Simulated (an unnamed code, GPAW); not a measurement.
**Geometry or basis: what sets the conductance of a Na chain with one Cu atom in line**

How well does a Na chain with one Cu atom in line conduct once its atoms have relaxed, and how much do cheaper levels lose?

Method: unnamed-code plane waves; relaxation of the junction with the lead ends held; PAW set soft_1, in the first sound run; inputs show where later runs differ, in GPAW 26.7.0 and the unnamed code.

**1. The structure**

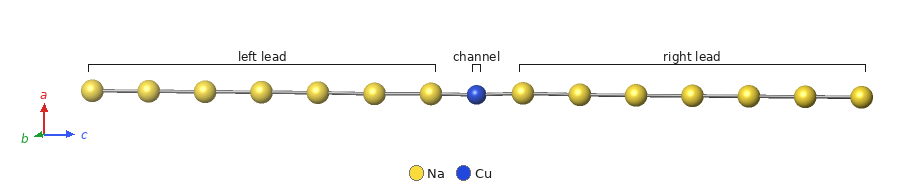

The starting structure, seen from the side, with the c axis across the page (sodium yellow, copper blue).

The cell holds 15 atoms: 14 Na and 1 Cu. Its edges and angles: a = 9.000 Å, b = 9.000 Å, c = 48.325 Å, α = 90.0°, β = 90.0°, γ = 90.0°. Regions: left lead, 7 atoms (7 Na); channel, 1 atom (1 Cu); right lead, 7 atoms (7 Na). Vacuum lies along a and b. The structure is stacked along c, and the current runs across the ab planes.

**2. Relaxing the atoms**

Transmission follows bond lengths closely, so the atoms between the held lead ends are relaxed first, from a slightly shaken start that lets symmetry break.

Contents of input.yaml:

```yaml
crystal:
  lattice:
    - [9.0, 0.0, 0.0]
    - [0.0, 9.0, 0.0]
    - [0.0, 0.0, 48.3254]
  atoms:
    - { symbol: Na, position: [0.5, 0.5, 0.0341435353] }
    - { symbol: Na, position: [0.5, 0.5, 0.1024306059] }
    - { symbol: Na, position: [0.5, 0.5, 0.1707176764] }
    - { symbol: Na, position: [0.5, 0.5, 0.239004747] }
    - { symbol: Na, position: [0.5, 0.5, 0.3072918176] }
    - { symbol: Na, position: [0.4952304233, 0.4968781743, 0.3758234417] }
    - { symbol: Na, position: [0.4982530446, 0.501752054, 0.4443671384] }
    - { symbol: Cu, position: [0.4951882287, 0.5033902126, 0.4996302264] }
    - { symbol: Na, position: [0.5069802833, 0.5024289631, 0.5557994412] }
    - { symbol: Na, position: [0.500671626, 0.5007165931, 0.6246256739] }
    - { symbol: Na, position: [0.5, 0.5, 0.6927081824] }
    - { symbol: Na, position: [0.5, 0.5, 0.760995253] }
    - { symbol: Na, position: [0.5, 0.5, 0.8292823236] }
    - { symbol: Na, position: [0.5, 0.5, 0.8975693941] }
    - { symbol: Na, position: [0.5, 0.5, 0.9658564647] }
kpoints:
  mp_grid: { grid: [1, 1, 2] }
hamiltonian:
  xc: pbe
  pseudopotentials: { kind: paw, paw: { folder: soft_1 } }
scf:
  occupations: { method: fermi_dirac, width: 0.1 }
relax:
  f_tol: 0.03
  max_steps: 80
  constraints: [{ sites: [0, 1, 2, 3, 4, 10, 11, 12, 13, 14] }]
```

Launch:

```
$ dft run input.yaml --threads 4 --pin off --max-ram 8192MiB --backend cpu --events-out ev --progress --plain --runs-dir out
```

Numbers of over 12 decimals in the logs are rounded to 6 here.

The log of the run:

```text
Engine: dft, x86_64-unknown-linux-gnu
Pseudopotentials: kind: paw
Pseudopotential: Na, paw, valence charge 9, recommended cutoff 420 eV (normal), soft_1/Na.paw
Pseudopotential: Cu, paw, valence charge 19, recommended cutoff 420 eV (normal), soft_1/Cu.paw
Functional definition: PBE
  parameter kappa = 0.804
  parameter beta = 0.066725
  exchange = pbe_x(kappa = kappa, mu = beta*pi^2/3)
  correlation = pbe_c(beta = beta)
Crystal: 15 atoms, lattice volume = 3914.357 Å³
Basis set: ecut = 420 eV, 76509 PW (Γ), exchange–correlation on 128×128×648 points (8 copies of the dense FFT grid, shifted against one another)
Bands: 88, of which v1, the nominal top of the filled ones, is band 73 counted from 1 (72 counted from 0)
Symmetry: 1 space group operations
Space group: P1 (ITA 1), of the structure as read, at distance tolerance 1.6e-4 Å
k-points: 2
Non-local potential: Na, projectors of the file, l = 0: 3, l = 1: 2, l = 2: 1
Non-local potential: Cu, projectors of the file, l = 0: 3, l = 1: 2, l = 2: 3, l = 3: 1
PAW form: soft (Blöchl's): semilocal exchange-correlation on the pseudo side does not see the compensation charge
PAW one-centre angular grid: Na, 110 points (default); XC on 64 Gauss nodes
PAW one-centre angular grid: Cu, 590 points (default); XC on 64 Gauss nodes
Initial density: superposition of atomic densities (neutral atoms: chi_scale 0, normalization atom)
Initial wavefunctions: pseudopotential atomic-orbital guess
Functional: x = pbe(κ = 0.804, μ = 0.219515), c = pbe(β = 0.066725)
iter 1 solved again at ethr=1.06e-3 eV; its pass at ethr=3.10e-3 eV (dr2=1.54e0 eV) is discarded
SCF iter   1: F=—  HF=-27425.668286 eV  |F-HF|=—  |Δ(HF+E_count)|=         —  Δρ=2.79e-3  dr2=1.73e0  ethr=1.06e-3  ⟨swp⟩=1.0  Hψ=962  notcnv=0
preconditioner: auto → LDOS  [metal: Δε(μ)=0.163 eV  Ē_g=2.870 eV  σ=0.100 eV  W_gap=0.39  n_scr=252 (ndim 8)  ℏωp=3.0 eV  f_vac=0.646  D(μ)=8.69/eV (n_scr^D=8)  β→1.0]
SCF iter   2: F=—  HF=-27425.455561 eV  |F-HF|=—  |Δ(HF+E_count)|=   2.13e-1  Δρ=2.32e-3  dr2=1.79e-1  ethr=1.06e-3  ⟨swp⟩=7.5  Hψ=543  notcnv=0  defer=4
SCF iter   3: F=—  HF=-27427.065552 eV  |F-HF|=—  |Δ(HF+E_count)|=    1.61e0  Δρ=5.83e-2  dr2=1.69e2  ethr=1.24e-4  ⟨swp⟩=6.5  Hψ=505  notcnv=0  defer=1  recentre
SCF iter   4: F=—  HF=-27425.448601 eV  |F-HF|=—  |Δ(HF+E_count)|=    1.62e0  Δρ=5.76e-4  dr2=4.16e-2  ethr=1.24e-4  ⟨swp⟩=4.0  Hψ=435  notcnv=0
SCF iter   5: F=—  HF=-27425.462085 eV  |F-HF|=—  |Δ(HF+E_count)|=   1.35e-2  Δρ=5.37e-4  dr2=1.84e-2  ethr=2.87e-5  ⟨swp⟩=2.0  Hψ=245  notcnv=0
SCF iter   6: F=—  HF=-27425.467703 eV  |F-HF|=—  |Δ(HF+E_count)|=   5.62e-3  Δρ=5.69e-4  dr2=2.43e-2  ethr=1.27e-5  ⟨swp⟩=2.0  Hψ=202  notcnv=0
SCF iter   7: F=—  HF=-27425.468285 eV  |F-HF|=—  |Δ(HF+E_count)|=   5.82e-4  Δρ=6.34e-4  dr2=2.37e-2  ethr=1.27e-5  ⟨swp⟩=1.0  Hψ=176  notcnv=0
SCF iter   8: F=—  HF=-27425.467722 eV  |F-HF|=—  |Δ(HF+E_count)|=   5.63e-4  Δρ=5.87e-4  dr2=1.96e-2  ethr=1.27e-5  ⟨swp⟩=1.0  Hψ=176  notcnv=0
SCF iter   9: F=—  HF=-27425.466897 eV  |F-HF|=—  |Δ(HF+E_count)|=   8.25e-4  Δρ=5.07e-4  dr2=1.48e-2  ethr=1.27e-5  ⟨swp⟩=1.0  Hψ=176  notcnv=0
SCF iter  10: F=—  HF=-27425.466143 eV  |F-HF|=—  |Δ(HF+E_count)|=   7.54e-4  Δρ=4.26e-4  dr2=1.05e-2  ethr=1.02e-5  ⟨swp⟩=1.0  Hψ=176  notcnv=0
SCF iter  11: F=—  HF=-27425.464486 eV  |F-HF|=—  |Δ(HF+E_count)|=   1.66e-3  Δρ=8.77e-5  dr2=8.14e-4  ethr=7.22e-6  ⟨swp⟩=2.0  Hψ=188  notcnv=0
SCF iter  12: F=—  HF=-27425.464291 eV  |F-HF|=—  |Δ(HF+E_count)|=   1.95e-4  Δρ=3.34e-5  dr2=8.13e-5  ethr=5.61e-7  ⟨swp⟩=2.5  Hψ=220  notcnv=0
SCF iter  13: F=-27425.464367 eV  HF=-27425.464357 eV  |F-HF|=1.06e-5  |Δ(HF+E_count)|=   6.54e-5  Δρ=8.48e-6  dr2=1.10e-5  ethr=1.55e-8  ⟨swp⟩=4.0  Hψ=724  notcnv=0
SCF 1 converged in 13 iterations: F = -27425.464367 eV  dr2 = 1.10e-5
  greatest PAW one-centre occupation: 1.000 electrons in one spin orbital (limit 2), on the Cu atom at site 7 (counted from 0), in its partial waves of l = 0
relax step   1: F+E_penalty+E_count = -27425.46436721 eV  Δ(F+E_penalty+E_count) = +0.000e0 eV  max|allowed force component| = 7.590e-2 eV/Å  Δτ_max = 0.0000 Å  (13 SCF iters, dr2 threshold 2.25e-5 eV, accepted)
Initial density: handed on by an earlier stage of this run
Initial wavefunctions: those handed on with the density
iter 1 solved again at ethr=5.81e-8 eV; its pass at ethr=3.10e-3 eV (dr2=8.43e-5 eV) is discarded
SCF iter   1: F=—  HF=-27425.465287 eV  |F-HF|=—  |Δ(HF+E_count)|=         —  Δρ=3.26e-5  dr2=9.05e-5  ethr=5.81e-8  ⟨swp⟩=2.0  Hψ=470  notcnv=0
preconditioner: auto → LDOS  [metal: Δε(μ)=0.121 eV  Ē_g=2.401 eV  σ=0.100 eV  W_gap=0.29  n_scr=252 (ndim 8)  ℏωp=3.0 eV  f_vac=0.676  D(μ)=8.46/eV (n_scr^D=8)  β→1.0]
SCF iter   2: F=—  HF=-27425.465083 eV  |F-HF|=—  |Δ(HF+E_count)|=   2.04e-4  Δρ=1.83e-5  dr2=3.84e-5  ethr=5.81e-8  ⟨swp⟩=3.0  Hψ=325  notcnv=0
SCF iter   3: F=—  HF=-27425.465078 eV  |F-HF|=—  |Δ(HF+E_count)|=   5.32e-6  Δρ=8.96e-6  dr2=6.05e-6  ethr=2.65e-8  ⟨swp⟩=3.0  Hψ=324  notcnv=0
SCF iter   4: F=—  HF=-27425.465078 eV  |F-HF|=—  |Δ(HF+E_count)|=   5.63e-8  Δρ=1.09e-5  dr2=3.22e-6  ethr=4.17e-9  ⟨swp⟩=3.0  Hψ=327  notcnv=0
SCF iter   5: F=—  HF=-27425.465077 eV  |F-HF|=—  |Δ(HF+E_count)|=   5.38e-7  Δρ=2.39e-6  dr2=4.28e-7  ethr=2.22e-9  ⟨swp⟩=2.0  Hψ=308  notcnv=0
SCF iter   6: F=-27425.465078 eV  HF=-27425.465078 eV  |F-HF|=2.28e-8  |Δ(HF+E_count)|=   1.11e-7  Δρ=7.63e-7  dr2=9.04e-8  ethr=6.90e-11  ⟨swp⟩=4.5  Hψ=595  notcnv=0
SCF 2 converged in 6 iterations: F = -27425.465078 eV  dr2 = 9.04e-8
relax step   2: F+E_penalty+E_count = -27425.46507756 eV  Δ(F+E_penalty+E_count) = -7.104e-4 eV  max|allowed force component| = 5.509e-2 eV/Å  Δτ_max = 0.0075 Å  (6 SCF iters, accepted)
SCF iter   1: F=—  HF=-27425.475385 eV  |F-HF|=—  |Δ(HF+E_count)|=         —  Δρ=8.27e-4  dr2=3.76e-2  ethr=2.44e-4  ⟨swp⟩=4.0  Hψ=467  notcnv=0
preconditioner: auto → LDOS  [metal: Δε(μ)=0.119 eV  Ē_g=2.380 eV  σ=0.100 eV  W_gap=0.29  n_scr=252 (ndim 8)  ℏωp=3.0 eV  f_vac=0.676  D(μ)=8.48/eV (n_scr^D=8)  β→1.0]
SCF iter   2: F=—  HF=-27425.478747 eV  |F-HF|=—  |Δ(HF+E_count)|=   3.36e-3  Δρ=1.08e-3  dr2=3.89e-2  ethr=2.59e-5  ⟨swp⟩=3.0  Hψ=350  notcnv=0
SCF iter   3: F=—  HF=-27425.474940 eV  |F-HF|=—  |Δ(HF+E_count)|=   3.81e-3  Δρ=8.70e-4  dr2=1.89e-2  ethr=2.59e-5  ⟨swp⟩=3.0  Hψ=314  notcnv=0
SCF iter   4: F=—  HF=-27425.471043 eV  |F-HF|=—  |Δ(HF+E_count)|=   3.90e-3  Δρ=1.02e-4  dr2=7.53e-4  ethr=1.31e-5  ⟨swp⟩=2.0  Hψ=336  notcnv=0
SCF iter   5: F=—  HF=-27425.471130 eV  |F-HF|=—  |Δ(HF+E_count)|=   8.68e-5  Δρ=2.48e-5  dr2=1.17e-4  ethr=5.19e-7  ⟨swp⟩=2.0  Hψ=324  notcnv=0
SCF iter   6: F=—  HF=-27425.471184 eV  |F-HF|=—  |Δ(HF+E_count)|=   5.40e-5  Δρ=6.66e-6  dr2=5.87e-6  ethr=8.07e-8  ⟨swp⟩=2.0  Hψ=203  notcnv=0
SCF iter   7: F=—  HF=-27425.471317 eV  |F-HF|=—  |Δ(HF+E_count)|=   1.33e-4  Δρ=3.33e-6  dr2=2.11e-6  ethr=4.05e-9  ⟨swp⟩=3.0  Hψ=312  notcnv=0
SCF iter   8: F=—  HF=-27425.471318 eV  |F-HF|=—  |Δ(HF+E_count)|=   1.23e-6  Δρ=2.05e-6  dr2=5.04e-7  ethr=1.46e-9  ⟨swp⟩=3.0  Hψ=210  notcnv=0
SCF iter   9: F=-27425.471318 eV  HF=-27425.471319 eV  |F-HF|=1.59e-8  |Δ(HF+E_count)|=   2.05e-8  Δρ=4.68e-7  dr2=4.19e-8  ethr=6.90e-11  ⟨swp⟩=4.0  Hψ=720  notcnv=0
SCF 3 converged in 9 iterations: F = -27425.471318 eV  dr2 = 4.19e-8
relax step   3: F+E_penalty+E_count = -27425.47131849 eV  Δ(F+E_penalty+E_count) = -6.241e-3 eV  max|allowed force component| = 3.535e-2 eV/Å  Δτ_max = 0.1657 Å  (9 SCF iters, accepted)
[... from here on, the SCF cycles and remarks between the steps are left out ...]
relax step   4: F+E_penalty+E_count = -27425.48495345 eV  Δ(F+E_penalty+E_count) = -1.363e-2 eV  max|allowed force component| = 4.745e-2 eV/Å  Δτ_max = 0.2000 Å  (9 SCF iters, accepted)
relax step   5: F+E_penalty+E_count = -27425.49911645 eV  Δ(F+E_penalty+E_count) = -1.416e-2 eV  max|allowed force component| = 5.882e-2 eV/Å  Δτ_max = 0.1952 Å  (8 SCF iters, dr2 threshold 9.27e-7 eV, accepted)
relax step   6: F+E_penalty+E_count = -27425.50842580 eV  Δ(F+E_penalty+E_count) = -9.309e-3 eV  max|allowed force component| = 4.982e-2 eV/Å  Δτ_max = 0.1944 Å  (8 SCF iters, dr2 threshold 3.46e-6 eV, accepted)
relax step   7: F+E_penalty+E_count = -27425.51064846 eV  Δ(F+E_penalty+E_count) = -2.223e-3 eV  max|allowed force component| = 1.297e-2 eV/Å  Δτ_max = 0.0565 Å  (6 SCF iters, dr2 threshold 1.78e-6 eV, accepted)
relax step   8: F+E_penalty+E_count = -27425.51064887 eV  Δ(F+E_penalty+E_count) = -4.146e-7 eV  max|allowed force component| = 1.315e-2 eV/Å  Δτ_max = 0.0000 Å  (5 SCF iters, accepted)
relax step   9: F+E_penalty+E_count = -27425.51103483 eV  Δ(F+E_penalty+E_count) = -3.860e-4 eV  max|allowed force component| = 4.030e-3 eV/Å  Δτ_max = 0.0464 Å  (7 SCF iters, accepted)
relax step  10: F+E_penalty+E_count = -27425.51214137 eV  Δ(F+E_penalty+E_count) = -1.107e-3 eV  max|allowed force component| = 1.172e-2 eV/Å  Δτ_max = 0.1559 Å  (9 SCF iters, accepted)
SCF iter   1: F=—  HF=-27425.513115 eV  |F-HF|=—  |Δ(HF+E_count)|=         —  Δρ=7.72e-4  dr2=7.54e-2  ethr=4.80e-4  ⟨swp⟩=6.5  Hψ=390  notcnv=0
preconditioner: auto → LDOS  [metal: Δε(μ)=0.111 eV  Ē_g=2.489 eV  σ=0.100 eV  W_gap=0.27  n_scr=252 (ndim 8)  ℏωp=3.0 eV  f_vac=0.674  D(μ)=8.67/eV (n_scr^D=8)  β→1.0]
SCF iter   2: F=—  HF=-27425.521990 eV  |F-HF|=—  |Δ(HF+E_count)|=   8.88e-3  Δρ=1.06e-3  dr2=7.54e-2  ethr=5.20e-5  ⟨swp⟩=2.5  Hψ=365  notcnv=0
SCF iter   3: F=—  HF=-27425.522010 eV  |F-HF|=—  |Δ(HF+E_count)|=   2.06e-5  Δρ=1.25e-3  dr2=4.31e-2  ethr=5.20e-5  ⟨swp⟩=2.0  Hψ=308  notcnv=0
SCF iter   4: F=—  HF=-27425.513591 eV  |F-HF|=—  |Δ(HF+E_count)|=   8.42e-3  Δρ=7.52e-5  dr2=4.88e-3  ethr=2.97e-5  ⟨swp⟩=2.0  Hψ=336  notcnv=0
SCF iter   5: F=—  HF=-27425.513697 eV  |F-HF|=—  |Δ(HF+E_count)|=   1.06e-4  Δρ=3.18e-5  dr2=7.32e-5  ethr=3.36e-6  ⟨swp⟩=1.0  Hψ=176  notcnv=0
SCF iter   6: F=—  HF=-27425.513899 eV  |F-HF|=—  |Δ(HF+E_count)|=   2.02e-4  Δρ=1.94e-5  dr2=8.92e-5  ethr=5.05e-8  ⟨swp⟩=3.0  Hψ=357  notcnv=0
SCF iter   7: F=—  HF=-27425.513904 eV  |F-HF|=—  |Δ(HF+E_count)|=   5.08e-6  Δρ=5.87e-6  dr2=4.84e-6  ethr=5.05e-8  ⟨swp⟩=2.0  Hψ=202  notcnv=0
SCF iter   8: F=—  HF=-27425.513907 eV  |F-HF|=—  |Δ(HF+E_count)|=   2.12e-6  Δρ=3.48e-6  dr2=6.59e-7  ethr=3.34e-9  ⟨swp⟩=2.0  Hψ=324  notcnv=0
SCF iter   9: F=-27425.513907 eV  HF=-27425.513907 eV  |F-HF|=1.70e-8  |Δ(HF+E_count)|=   4.22e-7  Δρ=1.00e-6  dr2=7.10e-8  ethr=6.90e-11  ⟨swp⟩=5.0  Hψ=795  notcnv=0
SCF 11 converged in 9 iterations: F = -27425.513907 eV  dr2 = 7.10e-8
relax step  11: F+E_penalty+E_count = -27425.51390701 eV  Δ(F+E_penalty+E_count) = -1.766e-3 eV  max|allowed force component| = 1.622e-2 eV/Å  Δτ_max = 0.1947 Å  (9 SCF iters, accepted)
SCF converged after 9 iterations
Free energy (F): -27425.513907 eV
Harris-Foulkes:  -27425.513907 eV  (|F-HF|=1.70e-8)
Internal energy: -27425.226034 eV  (E = F + TS)
E sigma→0 (E₀):  -27425.369970 eV
Entropy (-TS):   -0.287873 eV (-19.192 meV/atom)
Fermi energy:    -2.329229 eV
--- Per-component energies (eV) ---
  E_band       = -4621.557526
  E_kinetic    = 1840.779338
  E_local      = -42834.447007  (includes V_loc(G=0)·N_el)
  E_nonlocal   = 4800.347125
  E_hartree    = 17229.508922
  E_xc         = -563.363898
  E_vxc        = -723.370778  (∫ρ·V_xc dr)
  E_paw        = -5941.682998  (= ΣΔE_a)
  E_vpaw       = -2163.888695  (= ΣTr[D̂ρ^β])
  E_aug_tail   = 0.001212  (compensation charges beyond the density's cutoff)
  E_ewald      = -1956.368727
  E_smearing   = -0.287873  (= −TS)
  E_closure    = -0.000000  (closes the sum)
  Σ components = -27425.513907   (vs F -27425.513907, Δ=0.00e0)
--- Forces (eV/Å), atoms counted from 1 ---
  atom   1  Na    -0.00000198    -0.00000226    -0.00297396
  atom   2  Na    -0.00000726    -0.00001063     0.00340350
  atom   3  Na     0.00030416     0.00034208    -0.00413464
  atom   4  Na    -0.00195799    -0.00188274     0.00495272
  atom   5  Na     0.00616793     0.00390553     0.07207351
  atom   6  Na    -0.00074012    -0.00396659    -0.00125714
  atom   7  Na    -0.01347313     0.00364225     0.00839416
  atom   8  Cu     0.01622478    -0.00280209    -0.00484159
  atom   9  Na    -0.01078284     0.00137024    -0.00446908
  atom  10  Na     0.00205389    -0.00076595     0.00075703
  atom  11  Na     0.00279742     0.00030607    -0.07037806
  atom  12  Na    -0.00062447    -0.00017050    -0.00527719
  atom  13  Na     0.00007639     0.00002989     0.00424687
  atom  14  Na    -0.00000096    -0.00000090    -0.00345490
  atom  15  Na    -0.00000032     0.00000002     0.00298618
  max |Σ_I F_I| component: 3.55e-5 eV/Å
--- Relaxed structure (11 steps of the walk, 11 accepted, 0 SCFs on fresh bases) ---
  F+E_penalty+E_count = -27425.51390701 eV   max|allowed force component| = 1.622e-2 eV/Å
  atoms:
    - { symbol: Na, position: [0.5, 0.5, 0.0341435353] }
    - { symbol: Na, position: [0.5, 0.5, 0.102431] }
    - { symbol: Na, position: [0.5, 0.5, 0.170718] }
    - { symbol: Na, position: [0.5, 0.5, 0.239005] }
    - { symbol: Na, position: [0.5, 0.5, 0.3072918176] }
    - { symbol: Na, position: [0.462928, 0.458995, 0.377476] }
    - { symbol: Na, position: [0.506460, 0.495850, 0.448862] }
    - { symbol: Cu, position: [0.368314, 0.533885, 0.499059] }
    - { symbol: Na, position: [0.504986, 0.503390, 0.549507] }
    - { symbol: Na, position: [0.490373, 0.496496, 0.621726] }
    - { symbol: Na, position: [0.5, 0.5, 0.692708] }
    - { symbol: Na, position: [0.5, 0.5, 0.760995253] }
    - { symbol: Na, position: [0.5, 0.5, 0.8292823236] }
    - { symbol: Na, position: [0.5, 0.5, 0.8975693941] }
    - { symbol: Na, position: [0.5, 0.5, 0.9658564647] }
```

Elapsed: 75 s, on 4 threads of Intel Xeon Platinum 8559C (Emerald Rapids), shared host; peak memory 3.7 GiB; 4.7 min of CPU time.

Step by step:

| step | energy less that of the first step (eV) | largest force component (eV/Å) |
| --- | --- | --- |
| 1 | 0.0000 | 0.0759 |
| 2 | -0.0007 | 0.0551 |
| 3 | -0.0070 | 0.0354 |
| 4 | -0.0206 | 0.0475 |
| 5 | -0.0347 | 0.0588 |
| 6 | -0.0441 | 0.0498 |
| 7 | -0.0463 | 0.0130 |
| 8 | -0.0463 | 0.0131 |
| 9 | -0.0467 | 0.0040 |
| 10 | -0.0478 | 0.0117 |
| 11 | -0.0495 | 0.0162 |

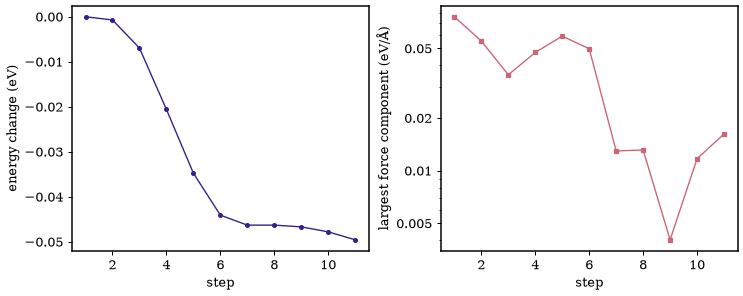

Energy and largest force along the relaxation.

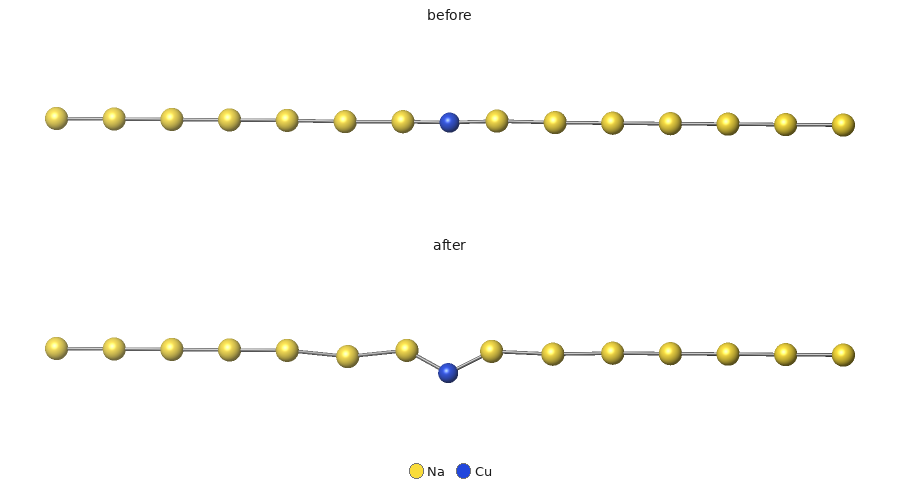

Before and after, at one scale.

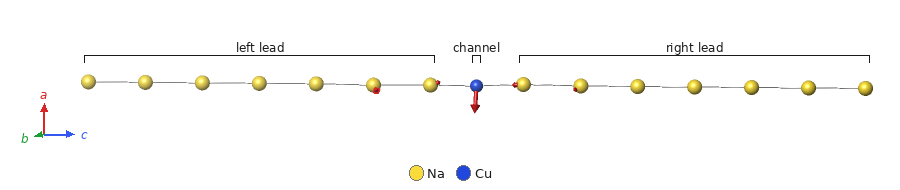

Displacements in the relaxation, exaggerated; the longest in the cell stands for 1.17 Å.

The atoms that moved most (Å):

| atom | dx | dy | dz | length |
| --- | --- | --- | --- | --- |
| Cu8 | -1.142 | 0.274 | -0.028 | 1.175 |
| Na6 | -0.291 | -0.341 | 0.080 | 0.455 |
| Na9 | -0.018 | 0.009 | -0.304 | 0.305 |
| Na7 | 0.074 | -0.053 | 0.217 | 0.235 |
| Na10 | -0.093 | -0.038 | -0.140 | 0.172 |

The relaxed structure:

```cif
data_structure
_symmetry_space_group_name_H-M 'P 1'
_symmetry_Int_Tables_number 1
_cell_length_a 9.0000
_cell_length_b 9.0000
_cell_length_c 48.3254
_cell_angle_alpha 90.000
_cell_angle_beta 90.000
_cell_angle_gamma 90.000
_cell_volume 3914.36
loop_
_atom_site_label
_atom_site_type_symbol
_atom_site_fract_x
_atom_site_fract_y
_atom_site_fract_z
_atom_site_occupancy
Na1 Na 0.50000 0.50000 0.03414 1
Na2 Na 0.50000 0.50000 0.10243 1
Na3 Na 0.50000 0.50000 0.17072 1
Na4 Na 0.50000 0.50000 0.23900 1
Na5 Na 0.50000 0.50000 0.30729 1
Na6 Na 0.46293 0.45899 0.37748 1
Na7 Na 0.50646 0.49585 0.44886 1
Cu8 Cu 0.36831 0.53389 0.49906 1
Na9 Na 0.50499 0.50339 0.54951 1
Na10 Na 0.49037 0.49650 0.62173 1
Na11 Na 0.50000 0.50000 0.69271 1
Na12 Na 0.50000 0.50000 0.76100 1
Na13 Na 0.50000 0.50000 0.82928 1
Na14 Na 0.50000 0.50000 0.89757 1
Na15 Na 0.50000 0.50000 0.96586 1
```

This step gave:

- free energy: -27425.5139 eV
- smearing term TS: 0.2879 eV
- symmetry operations: 1

The relaxation lowered the energy of the cell by 0.0495 eV.

[end of part 1 of 4]

[Logs are printed without paths, hosts, clocks, repeated set-up lines and the standing remarks that a program may print on its own settings, such as how far it seeks lower states.]

[Hosts, paths, dates, database ids (printed as entryN), source tags and the programs' standing remarks are cut or masked in the printed files.]
